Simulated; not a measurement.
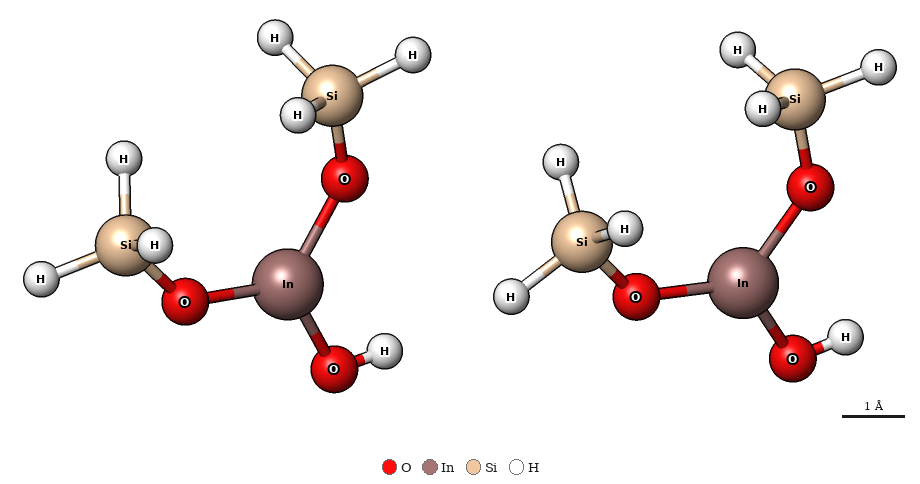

Two geometries of InSi2H7O3, drawn at one scale. One is the start of a relaxation, the other its converged end. A ball-and-stick model, seen at a tilt.

These are results of RKS PBE0-D4/def2-TZVP, not measurements. Settings: force threshold 0.005 eV/Å; at most 150 steps.

Which one is relaxed?

Answer. The left one is the relaxed one. The start comes from GFN2-xTB. An H atom moves most after the best rigid fit: 0.41 Å. By element the largest moves are H 0.41 Å, O 0.31 Å, Si 0.10 Å, In 0.09 Å. Near-neighbour distances that change, for instance: H–Si 1.465 → 1.487 Å, In–O 1.938 → 1.957 Å, In–O 1.954 → 1.969 Å, O–Si 1.619 → 1.633 Å. Bond angles that change, for instance: O–Si–H 99.3° → 108.9°, O–In–O 114.2° → 119.6°, O–In–O 125.6° → 121.6°. Among other motions, groups turn about O–Si by about 25°, O–Si by about 25°. The energy falls by 5.02 kcal/mol in 21 accepted moves (22 points after the start). Largest force component: 0.71 eV/Å at the start, 0.0047 eV/Å at the end. The line search rejected the trial step at point 3 of the run, counted from 0. The forces were under the threshold at step 12 (counted from 0), but the run went on from there.

A run of the PBE0-D4/def2-TZVP relaxation behind this (13 atoms in its input) needed 2.9 min of wall time on 4 threads of Arm Neoverse V1. Launch command: `dft run in.yaml --threads 4 --pin off --events-out ev --progress --plain --max-ram 11315MiB`. The host was shared with other jobs. The program was a development build.
